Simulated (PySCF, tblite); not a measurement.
# C₂H₇B₂FS₃: geometry, infrared bands and NMR shifts

Aim: predict the infrared bands and NMR shifts of C₂H₇B₂FS₃ (`BSB(SC)SCF`).

Programs: tblite 0.8.0 and PySCF 2.14.0, with density-fitted response routines of our own. Each step states its level of theory. These are calculated values for one molecule in the gas phase, unless marked as measured. Atoms count from 0, in the outputs and in this text.

### Step 1. The starting structure

15 atoms, charge 0, multiplicity 1; geometry from: force field or distance geometry start.

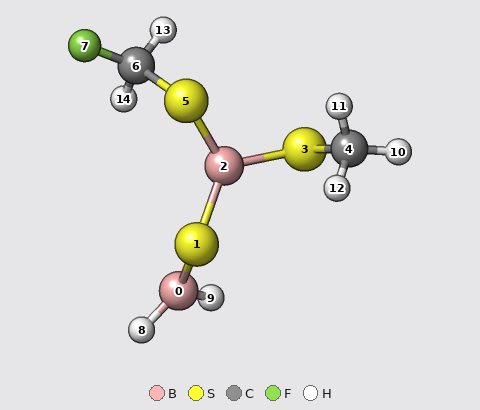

As it starts; boron pink, sulfur yellow, carbon grey, fluorine green, hydrogen white, atoms numbered; sticks join atoms by distance.

### Step 2. Optimising the geometry with GFN2-xTB

The job: settings as JSON, then the geometry in Å.

```
{"job": {"kind": "relax", "xc": "GFN2-xTB", "basis": "xTB"}, "charge": 0, "multiplicity": 1}
B     -2.276800    -2.282500    -0.146500
S     -0.989200    -1.355700     0.827000
B     -0.042800    -0.087700    -0.179700
S      1.367600    -0.552800    -1.349100
C      2.828500    -0.774100    -0.275000
S      0.099300     1.653300     0.548500
C     -1.066400     2.673300    -0.416600
F     -1.632100     3.611900     0.408700
H     -3.208100    -2.707700     0.470600
H     -2.090300    -2.816600    -1.174300
H      3.622000    -1.314500    -0.834900
H      3.180100     0.220600     0.066900
H      2.553800    -1.379500     0.622800
H     -0.489900     3.080900    -1.256600
H     -1.859800     2.039100    -0.839200
```

Run with:

```console
> OMP_NUM_THREADS=1 python probes_run.py task.json out
```

The driver reads the jobs from task.json and runs them one after another.

The log of the run:

```text
step      E/eV     max force
  0    -674.13155    1.598
  1    -674.28688    1.319
  2    -674.49619    1.082
  3    -674.57187    0.922
  4    -674.66214    0.684
  5    -674.68559    0.523
  6    -674.72466    0.438
  7    -674.76643    0.528
  8    -674.82095    0.763
  9    -674.88516    0.894
 10    -674.98091    0.843
 11    -675.10913    1.131
 12    -675.25195    1.271
 13    -675.35577    0.835
 14    -675.39887    0.522
 15    -675.42010    0.782
 16    -675.44739    0.471
 17    -675.47069    0.384
 18    -675.49934    0.419
 19    -675.52644    0.485
 20    -675.54771    0.452
 21    -675.56708    0.463
 22    -675.59400    0.465
 23    -675.62682    0.515
 24    -675.65750    0.566
 25    -675.68219    0.398
 26    -675.70914    0.415
 27    -675.74244    0.579
 28    -675.78905    0.961
 29    -675.80962    0.955
 30    -675.87380    0.459
 31    -675.90841    0.447
 32    -675.93170    0.435
 33    -675.95174    0.369
 34    -675.97655    0.367
 35    -675.99453    0.286
 36    -676.00428    0.237
 37    -676.01181    0.164
 38    -676.01601    0.151
 39    -676.02041    0.151
 40    -676.02553    0.170
 41    -676.03234    0.203
 42    -676.03930    0.220
 43    -676.04594    0.215
 44    -676.05216    0.186
 45    -676.05716    0.227
 46    -676.06086    0.197
 47    -676.06362    0.196
 48    -676.06643    0.161
 49    -676.06926    0.161
 50    -676.07238    0.111
 51    -676.07445    0.121
 52    -676.07723    0.131
 53    -676.07931    0.110
 54    -676.08056    0.073
 55    -676.08134    0.083
 56    -676.08206    0.074
 57    -676.08292    0.064
 58    -676.08352    0.056
 59    -676.08388    0.052
 60    -676.08425    0.052
 61    -676.08482    0.062
 62    -676.08551    0.058
 63    -676.08610    0.057
 64    -676.08647    0.061
 65    -676.08679    0.053
 66    -676.08720    0.063
 67    -676.08771    0.057
 68    -676.08816    0.053
 69    -676.08850    0.045
 70    -676.08882    0.047
 71    -676.08925    0.059
 72    -676.08976    0.055
 73    -676.09023    0.051
 74    -676.09063    0.050
 75    -676.09104    0.058
 76    -676.09159    0.072
 77    -676.09226    0.070
 78    -676.09304    0.064
 79    -676.09399    0.088
 80    -676.09532    0.106
 81    -676.09702    0.101
 82    -676.09872    0.126
 83    -676.09904    0.163
 84    -676.10056    0.073
 85    -676.10123    0.074
 86    -676.10294    0.079
 87    -676.10416    0.093
 88    -676.10530    0.062
 89    -676.10586    0.052
 90    -676.10621    0.044
 91    -676.10652    0.040
 92    -676.10692    0.047
 93    -676.10738    0.053
 94    -676.10787    0.069
 95    -676.10837    0.063
 96    -676.10897    0.062
 97    -676.10981    0.062
 98    -676.11057    0.085
 99    -676.11180    0.091
100    -676.11276    0.085
101    -676.11353    0.068
102    -676.11333    0.154
103    -676.11447    0.073
104    -676.11479    0.058
105    -676.11530    0.035
106    -676.11566    0.035
107    -676.11586    0.036
108    -676.11615    0.032
109    -676.11648    0.034
110    -676.11688    0.041
111    -676.11733    0.050
112    -676.11780    0.056
113    -676.11814    0.065
114    -676.11866    0.072
115    -676.11920    0.063
116    -676.12053    0.074
117    -676.12109    0.058
118    -676.12227    0.073
119    -676.12307    0.073
120    -676.12343    0.111
121    -676.12406    0.065
122    -676.12442    0.045
123    -676.12488    0.028
124    -676.12499    0.034
125    -676.12513    0.036
126    -676.12522    0.033
127    -676.12533    0.020
128    -676.12540    0.017
129    -676.12545    0.026
130    -676.12551    0.031
131    -676.12562    0.034
132    -676.12583    0.040
133    -676.12619    0.048
134    -676.12670    0.060
135    -676.12731    0.068
136    -676.12796    0.061
137    -676.12864    0.066
138    -676.12898    0.109
139    -676.12967    0.133
140    -676.13034    0.096
141    -676.13094    0.030
142    -676.13153    0.078
143    -676.13190    0.080
144    -676.13237    0.040
145    -676.13279    0.065
146    -676.13331    0.042
147    -676.13366    0.066
148    -676.13417    0.075
149    -676.13456    0.114
150    -676.13524    0.054
151    -676.13593    0.070
152    -676.13671    0.067
153    -676.13829    0.114
154    -676.13948    0.167
155    -676.12445    0.679
156    -676.14098    0.066
157    -676.14178    0.090
158    -676.14258    0.278
159    -676.14425    0.058
160    -676.14524    0.056
161    -676.14214    0.386
162    -676.14673    0.052
163    -676.14742    0.055
164    -676.14690    0.271
165    -676.14888    0.052
166    -676.14941    0.053
167    -676.14933    0.200
168    -676.15067    0.047
169    -676.15109    0.034
170    -676.15197    0.108
171    -676.15250    0.043
172    -676.15277    0.041
173    -676.15306    0.030
174    -676.15318    0.046
175    -676.15333    0.040
176    -676.15348    0.033
177    -676.15362    0.026
178    -676.15380    0.031
179    -676.15403    0.033
180    -676.15434    0.042
181    -676.15476    0.050
182    -676.15526    0.055
183    -676.15571    0.063
184    -676.15611    0.053
185    -676.15645    0.034
186    -676.15664    0.022
187    -676.15670    0.026
188    -676.15675    0.020
189    -676.15680    0.016
190    -676.15683    0.018
191    -676.15685    0.016
192    -676.15687    0.014
193    -676.15689    0.013
194    -676.15692    0.013
195    -676.15696    0.021
196    -676.15703    0.031
197    -676.15714    0.033
198    -676.15726    0.024
199    -676.15737    0.018
200    -676.15744    0.018
201    -676.15748    0.015
202    -676.15750    0.010
203    -676.15751    0.006
```

Relaxation path: (not every step is listed)

```csv
step,energy from step 0 (eV),largest force (eV/Å)
0,0.0000,1.5984
1,-0.1553,1.3189
2,-0.3646,1.0825
3,-0.4403,0.9219
4,-0.5306,0.6839
5,-0.5540,0.5232
6,-0.5931,0.4380
7,-0.6349,0.5280
8,-0.6894,0.7628
27,-1.6109,0.5794
46,-1.9293,0.1967
65,-1.9552,0.0534
84,-1.9690,0.0735
103,-1.9829,0.0730
122,-1.9929,0.0449
141,-1.9994,0.0303
160,-2.0137,0.0564
179,-2.0225,0.0330
198,-2.0257,0.0242
199,-2.0258,0.0176
200,-2.0259,0.0184
201,-2.0259,0.0147
202,-2.0260,0.0105
203,-2.0260,0.0062
```

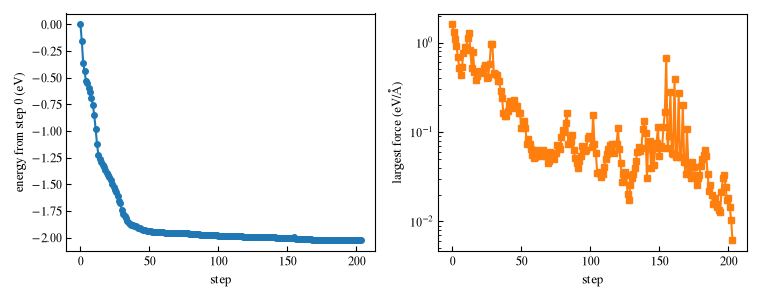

Energy and largest force along the relaxation.

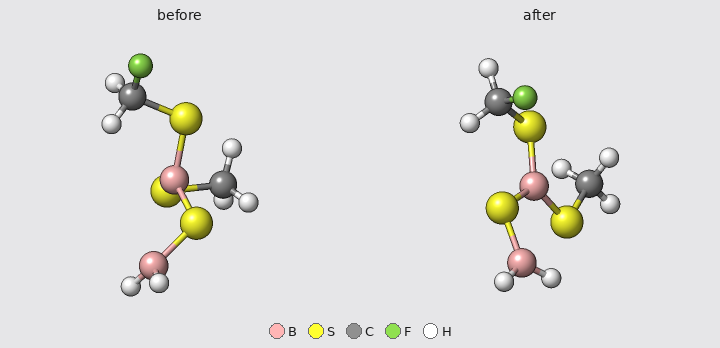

Before and after, at one scale.

Close pairs (by a distance rule), those that changed most:

```csv
bond,before (Å),after (Å),change (Å)
B2–S3,1.890,1.788,-0.102
B0–S1,1.861,1.760,-0.102
B2–S5,1.892,1.811,-0.081
S1–B2,1.875,1.835,-0.041
C4–H12,1.117,1.085,-0.032
B0–H8,1.195,1.166,-0.030
C4–H10,1.111,1.085,-0.026
C4–H11,1.109,1.085,-0.024
```

The final coordinates are the input of the step that follows.

### Step 3. Harmonic vibrations with GFN2-xTB

The job: settings as JSON, then the geometry in Å.

```
{"job": {"kind": "ir", "xc": "GFN2-xTB", "basis": "xTB"}, "charge": 0, "multiplicity": 1}
B     -2.181501    -2.186091    -0.052199
S     -1.875918    -0.516681    -0.517685
B     -0.073664    -0.211568    -0.360902
S      1.098583    -1.552458    -0.199323
C      2.713140    -0.705691    -0.138598
S      0.558166     1.482018    -0.472568
C     -0.935340     2.528222    -0.468085
F     -1.470578     2.605391     0.775469
H     -3.289226    -2.540984    -0.125760
H     -1.309184    -2.866256     0.315418
H      2.873175    -0.165941    -1.066100
H      2.732396    -0.020771     0.702583
H      3.459359    -1.483027    -0.014572
H     -0.616584     3.530020    -0.764531
H     -1.687240     2.111804    -1.140715
```

The log of the run:

```text
mode    cm-1     km/mol
  1      36.1      3.36
  2      51.0      1.46
  3      61.5      1.51
  4      91.2      1.77
  5     129.9      0.13
  6     148.8      1.88
  7     163.9      5.97
  8     217.0      3.44
  9     246.3      2.33
 10     263.2      4.11
 11     283.2      2.66
 12     368.9     12.43
 13     394.0     25.44
 14     419.8      2.88
 15     698.9     12.57
 16     723.7      5.04
 17     786.0    122.78
 18     794.8    123.73
 19     803.8     17.62
 20     820.0     14.22
 21     859.4    125.28
 22     904.3     10.38
 23     943.9      0.21
 24     966.6      0.72
 25    1039.4    116.24
 26    1157.5     80.30
 27    1185.3      4.45
 28    1247.7     23.23
 29    1319.3      0.15
 30    1387.4      6.96
 31    1436.2     10.61
 32    1441.1     12.71
 33    2666.4     68.84
 34    2722.6     90.24
 35    2971.6      6.98
 36    2980.9      3.88
 37    3044.0      2.30
 38    3050.2      2.78
 39    3065.6      1.69
```

Which atoms move in the most intense modes:

```csv
cm⁻¹,km/mol,atoms
394,25.4,"B2 44 %, S5 13 %, H8 11 %, H9 10 %"
786,122.8,"H8 37 %, H9 34 %, B0 23 %"
795,123.7,B2 71 %
859,125.3,"B2 56 %, H9 13 %"
1039,116.2,"C6 56 %, F7 41 %"
1158,80.3,"H8 42 %, H9 42 %, B0 15 %"
2666,68.8,"H9 56 %, H8 40 %"
2723,90.2,"H8 52 %, H9 36 %, B0 12 %"
```

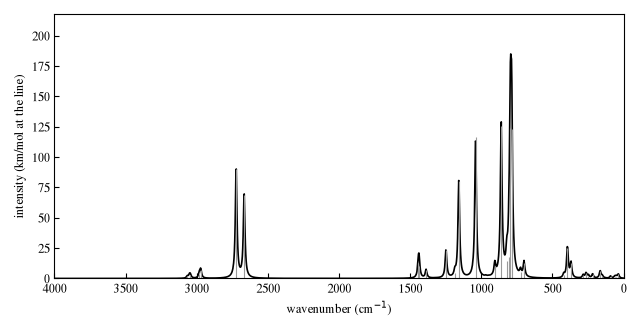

The infrared spectrum from these modes, unscaled. Lines are broadened to a width of 14 cm⁻¹ (Lorentzian).

### Step 4. Nuclear shieldings: PBE0/pcSseg-1

Settings changed since step 3:

```diff
@@ -1,2 +1,2 @@
-{"job": {"kind": "ir", "xc": "GFN2-xTB", "basis": "xTB"}, "charge": 0, "multiplicity": 1}
+{"job": {"kind": "nmr", "xc": "PBE0", "basis": "pcSseg-1"}, "charge": 0, "multiplicity": 1}
 B     -2.181501    -2.186091    -0.052199
```

With the program's defaults for keys left out, this is: GIAO PBE0/pcSseg-1 NMR shielding, non-relativistic, gas phase.

The log of the run:

```text
coarse grid: 14648 points
cycle   1  E = -1423.7602506285  dE =  8.422e-01  |g| = 4.830e-01  |ddm| = 3.550e+00
cycle   2  E = -1423.7303252154  dE =  2.993e-02  |g| = 6.774e-01  |ddm| = 7.972e-01
cycle   3  E = -1423.8059161143  dE = -7.559e-02  |g| = 5.149e-02  |ddm| = 4.383e-01
cycle   4  E = -1423.8064336322  dE = -5.175e-04  |g| = 2.087e-02  |ddm| = 7.835e-02
cycle   5  E = -1423.8065306322  dE = -9.700e-05  |g| = 6.501e-03  |ddm| = 3.011e-02
cycle   6  E = -1423.8065412080  dE = -1.058e-05  |g| = 2.561e-03  |ddm| = 1.000e-02
cycle   7  E = -1423.8065430037  dE = -1.796e-06  |g| = 5.183e-04  |ddm| = 2.996e-03
final grid: 129280 points
cycle   8  E = -1423.8631698083  dE = -3.872e-05  |g| = 1.017e-02  |ddm| = 3.393e-02
cycle   9  E = -1423.8631589114  dE =  1.090e-05  |g| = 1.221e-02  |ddm| = 1.936e-02
cycle  10  E = -1423.8631950670  dE = -3.616e-05  |g| = 6.849e-04  |ddm| = 1.089e-02
cycle  11  E = -1423.8631951465  dE = -7.948e-08  |g| = 2.793e-04  |ddm| = 7.849e-04
cycle  12  E = -1423.8631951642  dE = -1.767e-08  |g| = 5.401e-05  |ddm| = 2.998e-04
cycle  13  E = -1423.8631951649  dE = -7.340e-10  |g| = 2.545e-05  |ddm| = 8.398e-05
converged SCF energy = -1423.8631951649

GIAO shielding tensors (ppm)
atom      isotropic    diamagn.    paramagn.     s11        s22        s33       span
  0 B       33.282     195.891    -162.610    -28.397     -6.282    134.524    162.921
  1 S      389.634    1060.370    -670.737     88.789    323.983    756.129    667.340
  2 B       37.740     195.800    -158.060     -9.686     22.376    100.530    110.216
  3 S      480.082    1059.281    -579.199    285.323    569.245    585.677    300.354
  4 C      169.307     252.175     -82.868    159.920    163.092    184.910     24.991
  5 S      412.815    1059.825    -647.010    234.004    448.358    556.082    322.078
  6 C      100.116     243.747    -143.631     53.521     91.205    155.623    102.102
  7 F      377.112     474.564     -97.453    316.544    350.178    464.614    148.069
  8 H       24.467      29.247      -4.780     19.919     25.882     27.600      7.682
  9 H       24.069      30.226      -6.157     17.967     24.068     30.171     12.204
 10 H       29.336      30.484      -1.148     24.222     28.078     35.708     11.486
 11 H       29.121      31.104      -1.983     23.980     28.132     35.251     11.271
 12 H       29.365      28.621       0.744     23.598     26.753     37.743     14.145
 13 H       25.890      27.769      -1.879     20.337     26.048     31.285     10.948
 14 H       25.156      29.142      -3.986     22.048     24.747     28.672      6.625
```

It took 57 s on 1 thread of Arm Neoverse N1, shared host; peak memory 0.9 GiB.

The references, computed at this level on geometries of the same kind, shield at (ppm): 1H TMS 31.72, 13C TMS 186.9, 19F CFCl3 170.9, 11B BF3·OEt2 100.1, 33S CS2 504. Their shielding less the atom's gives the shift. The references are single molecules in the gas phase, so shifts against H2O, NH3, PH3, H3PO4 or CFCl3 are not on the usual liquid scales and can be off by tens of ppm. Atoms listed in one row are averaged.

```csv
atoms,environment,σ (ppm),δ (ppm),δ scaled to CDCl3
C6,sp3 CH2 bonded to F and S,100.1,86.8,78.4
C4,methyl carbon bonded to S,169.3,17.6,10.9
"H8, H9",hydrogen on a boron bonded to S,24.27,7.45,–
"H13, H14",hydrogen on an sp3 CH2 bonded to F and S,25.52,6.19,5.94
"H10, H11, H12",hydrogen on a methyl carbon bonded to S,29.27,2.44,2.41
B0,"boron bonded to S, 2 H",33.3,66.8,–
B2,boron bonded to 3 S,37.7,62.3,–
S1,sulfur bonded to 2 B,390,114,–
S5,"sulfur bonded to C, B",413,91,–
S3,"sulfur bonded to C, B",480,24,–
F7,fluorine on an sp3 carbon,377.1,-206.2,–
```

The scaled column applies a straight-line fit of computed shieldings to shifts measured in CDCl3, with any fitted terms for Cl, Br or S neighbours, and one for carbons that bear F (root-mean-square error 0.16 ppm for H, 1.9 ppm for C).

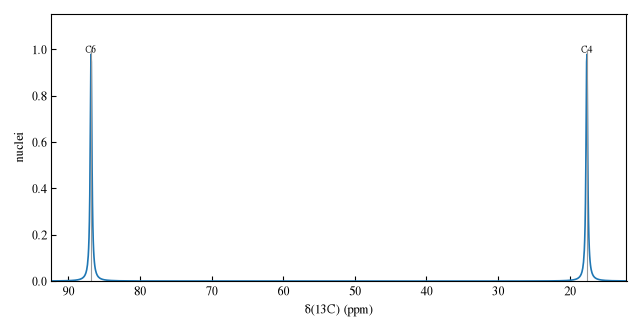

13C lines at the computed shifts, without couplings. Lines are broadened to a width of 0.28 ppm (Lorentzian).

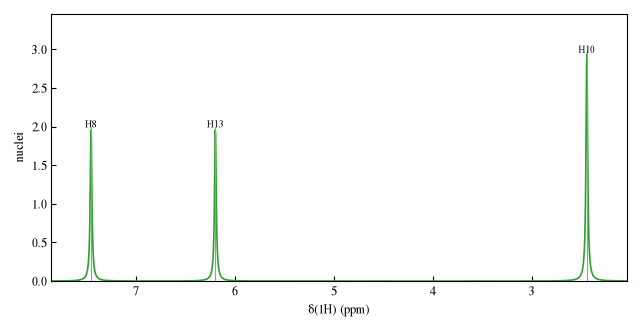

1H lines at the computed shifts, without couplings. Lines are broadened to a width of 0.02 ppm (Lorentzian).

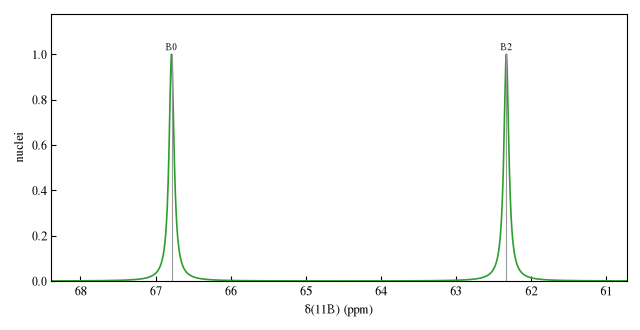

11B lines at the computed shifts, without couplings. Lines are broadened to a width of 0.08 ppm (Lorentzian).

The run also stored atomic charges by several schemes (e):

```csv
atoms,Mulliken,IAO,Hirshfeld,ESP fit
B0,0.05,-0.15,0.08,0.26
S1,-0.28,0.10,-0.03,-0.23
B2,0.33,-0.22,0.04,0.24
S3,-0.15,0.14,0.00,-0.13
C4,-0.39,-0.50,-0.11,-0.36
S5,-0.20,0.09,-0.02,-0.22
C6,0.06,-0.04,0.02,0.10
F7,-0.30,-0.30,-0.11,-0.19
```

IAO charges:

B0 -0.15; S1 0.10; B2 -0.22; S3 0.14; C4 -0.50; S5 0.09; C6 -0.04; F7 -0.30; H8 0.03; H9 0.02; H10 0.16; H11 0.17; H12 0.17; H13 0.17; H14 0.16

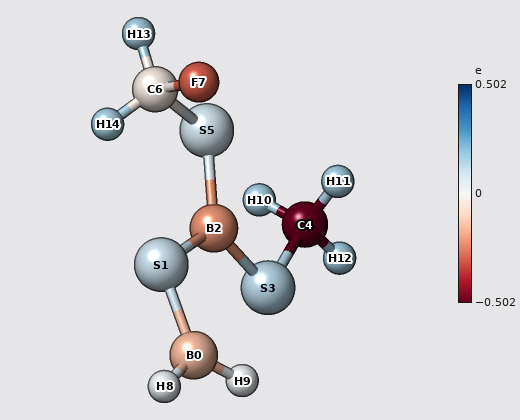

IAO charges, as colours on the atoms.

Mayer bond orders: B0–S1 1.26, S1–B2 1.02, B2–S3 1.21, S3–C4 1.00, B2–S5 1.08, S5–C6 1.03, C6–F7 0.91.

### Step 5. Results

```
                                                              quantity                 value
                             strongest single infrared mode (GFN2-xTB)  859 cm⁻¹, 125 km/mol
                                          zero-point energy (GFN2-xTB)         59.9 kcal/mol
                                13C shifts against TMS (PBE0/pcSseg-1)        86.8, 17.6 ppm
1H shifts against TMS (PBE0/pcSseg-1, means over atoms taken as alike)  7.45, 6.19, 2.44 ppm
                           11B shifts against BF3·OEt2 (PBE0/pcSseg-1)        66.8, 62.3 ppm
                                33S shifts against CS2 (PBE0/pcSseg-1)       114, 91, 24 ppm
                              19F shifts against CFCl3 (PBE0/pcSseg-1)            -206.2 ppm
```

In words: Over 203 steps the energy fell by 2.026 eV; of the close pairs, B2–S3 changed most, 1.890 to 1.788 Å. No mode is imaginary among the 39: a minimum at this level. The strongest single mode, at 859 cm⁻¹, moves mainly B2. Unscaled tight-binding wavenumbers are off by several per cent, some by more. Its intensities can rank the bands wrongly. At PBE0/pcSseg-1: Shielding is most anisotropic at S1 (span 667 ppm, paramagnetic term -671 ppm).
